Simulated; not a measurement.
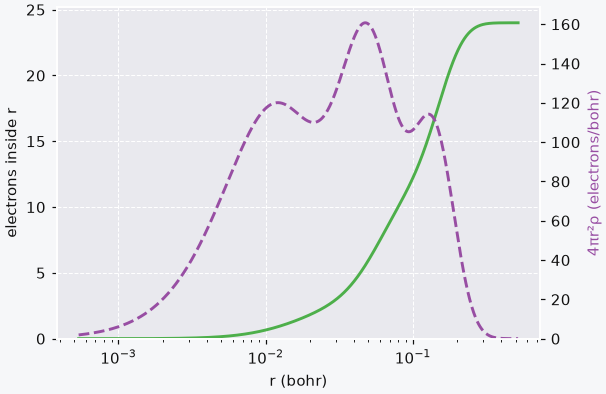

System: the neptunium ion Np⁶⁹⁺, configuration [Ar] 3d6 (high spin). Level of theory: non-relativistic Kohn-Sham, TPSS, spin-polarised, spherical densities, point nucleus. Computed with the in-house radial solver.

The plot shows the number of electrons inside radius r (solid) and the radial density 4πr²ρ (dashed).

> Read the plot.

The count levels off at 24 electrons. Half of them lie within 0.0982 bohr, 90 % within 0.197 bohr and 99 % within 0.280 bohr. The radial density has minima at 0.0212 and 0.0938 bohr, where the count stands at 1.9 and 11.5; these part the shells that the density resolves.

The run behind this took 0.09 s on one thread (processor not recorded).
